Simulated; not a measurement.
# Predicting a coupling of 1 ML Ni on Rh(111), hcp site, 2 substrate layers from a short series in in-plane strain

One exchange coupling of 1 ML Ni on Rh(111), hcp site, 2 substrate layers was computed for several values of in-plane strain. Fit a simple law to all rows but one, and predict the row left out.

Program: an electronic-structure code. Level of theory: PBE; plane-wave spin-polarised DFT, collinear, PAW, exchange couplings from one run's states; PAW set soft_1. Results are calculated unless marked as measured.

## 1. The starting structure

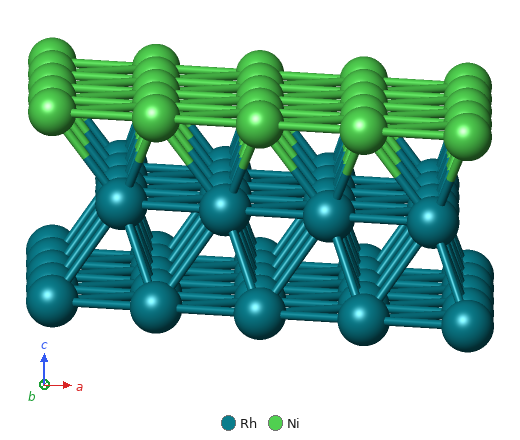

The starting structure, seen nearly edge on (rhodium blue, nickel green). 4×4×1 cells are drawn. Some periodic images of atoms are drawn too.

The cell holds 3 atoms: 2 Rh and 1 Ni. Cell: a = 2.684 Å, b = 2.684 Å, c = 18.257 Å, α = 90.0°, β = 90.0°, γ = 120.0°. pseudomorphic film on a typed substrate lattice, hard-sphere layer spacings, unrelaxed, 14 A of vacuum. Vacuum lies along c.

## 2. The reference run

File input.yaml:

```yaml
crystal:
  lattice:
    - [2.683965, 0.0, 0.0]
    - [-1.341983, 2.324382, 0.0]
    - [0.0, 0.0, 18.256736]
  atoms:
    - { symbol: Rh, position: [0.0, 0.0, 0.38342] }
    - { symbol: Rh, position: [0.666667, 0.333333, 0.503455] }
    - { symbol: Ni, position: [0.0, 0.0, 0.61658], spin: 0.8 }
magnetization:
  spin_polarized: true
kpoints:
  mp_grid: { grid: [14, 14, 1] }
  band_path:
    path:
      - [0.0, 0.0, 0.0]
      - [0.4999999665, -7.95e-08, 0.0]
      - [0.333333311, 0.3333332762, 0.0]
      - [0.0, 0.0, 0.0]
    npoints: 11
hamiltonian:
  xc: pbe
  pseudopotentials: { kind: paw, paw: { folder: soft_1 } }
scf:
  occupations: { method: fermi_dirac, width: 0.1 }
  lower_state_search: "off"
output:
  write_bands: true
  eigenstates:
    nscf_kmesh: { grid: [20, 20, 1] }
    top_band: c52
    exchange_couplings: { magnetic: [{ species: Ni }] }
checkpoint:
  read: ground.run
```

The run is started by

```bash
> dft run input.yaml --threads 4 --pin off --max-ram 8192MiB --backend cpu --events-out ev --progress --plain --runs-dir out
```

Numbers of over 12 decimals in the logs are rounded to 6 here.

What it wrote:

```text
[...]
k-point 0 ↑: bands = [... 22 lower, 1.8664, 2.5533, 2.5533, 3.2306, 3.2306, 3.3939, 4.0002, 4.0002, ... 2 higher]
  k-point 1 ↑: bands = [... 22 lower, 1.9187, 2.4993, 2.5257, 2.8615, 3.2128, 3.4192, 3.9906, 4.0082, ... 2 higher]
  k-point 2 ↑: bands = [... 22 lower, 2.1035, 2.2529, 2.4881, 2.5253, 3.1788, 3.2031, 4.0219, 4.6400, ... 2 higher]
  k-point 23 ↓: bands = [... 22 lower, 2.6581, 3.6487, 3.7177, 3.8810, 4.2261, 8.6915, 9.3750, 10.8140, ... 2 higher]
[key lines of the parts left out:]
SCF converged after 3 iterations
Magnetization: 1.0770 μB (26.5385 up, 25.4615 down)
Free energy (F): -18643.940182 eV
Fermi energy:    3.813519 eV
```

Elapsed: 2.9 min, on 4 threads of Arm Neoverse V1, shared host; peak memory 1.9 GiB; 11 min of CPU time.

The state is ferromagnetic, the couplings are taken by the formula for constrained moments, and E = −Σ J_ij e_i·e_j over ordered pairs of unit vectors. The series follows the Ni–Ni pairs at 2.68 Å that are the strongest in this run. The other runs scale the plane of the sheet and the atoms with it by 1 + ε, without relaxing, and converge the same order anew.

## 3. The series

| strain ε (%) | J (meV) | mean-field temperature (K) | largest moment (μB) | cheapest rotation on the mesh | gap |
| --- | --- | --- | --- | --- | --- |
| -4 | 6.351 | 306 | 0.69 | not negative | none |
| -2 | ? | ? | ? | ? | ? |
| -1 | 6.847 | 307 | 0.74 | not negative | none |
| 0 | 7.065 | 308 | 0.75 | not negative | none |
| +1 | 7.338 | 312 | 0.77 | not negative | none |
| +2 | 7.704 | 319 | 0.79 | not negative | none |
| +4 | 9.118 | 368 | 0.84 | not negative | none |

The cheapest rotation is the lowest energy of a small turn of the moments; a negative one marks a state that is not the lowest by its couplings. Wanted: J at strain ε = -2 %.

## 4. The fit

J is a net of several terms, and no law is assured; as a first guess try a power of the distance, |J| ∝ d^(−n), a straight line of ln|J| against ln(1 + ε): ln|J| = a + b ln(1 + ε), with n = −b.

| x = ln(1 + ε) | y = ln\|J\| | x − x̄ | y − ȳ | fit |
| --- | --- | --- | --- | --- |
| -0.04082 | 1.849 | -0.0438 | -0.147 | 1.808 |
| -0.01005 | 1.924 | -0.0131 | -0.0716 | 1.939 |
| 0 | 1.955 | -0.00302 | -0.0403 | 1.983 |
| 0.009950 | 1.993 | 0.00693 | -0.00237 | 2.025 |
| 0.01980 | 2.042 | 0.0168 | 0.0463 | 2.067 |
| 0.03922 | 2.210 | 0.0362 | 0.215 | 2.151 |

With x̄ = 0.003017 and ȳ = 1.995, least squares gives b = Σ(x − x̄)(y − ȳ)/Σ(x − x̄)² = 4.284 and a = ȳ − b x̄ = 1.983. At x = -0.02020 the line gives y = 1.896, so J = 6.66 meV.

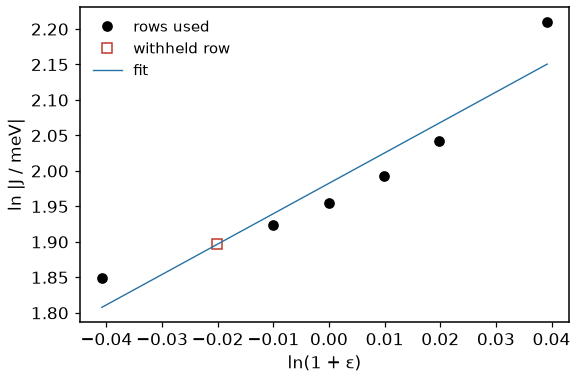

The straight-line fit, with the withheld run beside it.

## 5. Outcome

```yaml
j_predicted_by_the_fit: 6.66 meV
j_of_the_withheld_run: 6.66 meV
mean_field_temperature_of_the_withheld_run: 306 K
largest_moment_of_the_withheld_run: 0.720 μB
its_cheapest_rotation_and_gap: not negative, none
```

What this shows: The fit predicts 6.66 meV, and the withheld run gave 6.66 meV: a miss of under 1 %. The line holds the rows used within 6 % of J. No exponent is read from so poor a fit. In 7 of the 7 runs the program gave no Tyablikov temperature (low dimensional).

Caveats: Computed site moments are counted inside spheres whose size follows the cell. Atoms were strained with the cell and not relaxed. Temperatures are mean-field values for classical spins, which lie above the model's own transition. The program's own search for lower states was off in the run that this rests on.

[Logs and program files are shortened in this print: banners, set-up blocks, solver, clock and traceback lines can be left out without a mark of their own.]

[Logs are printed without paths, hosts, clocks, repeated set-up lines and the standing remarks that a program may print on its own settings, such as how far it seeks lower states.]

[Hosts, paths, dates, database ids (printed as entryN), source tags and the programs' standing remarks are cut or masked in the printed files.]

[Where a cell is said to come from a database of computed structures, the database is the Materials Project.]
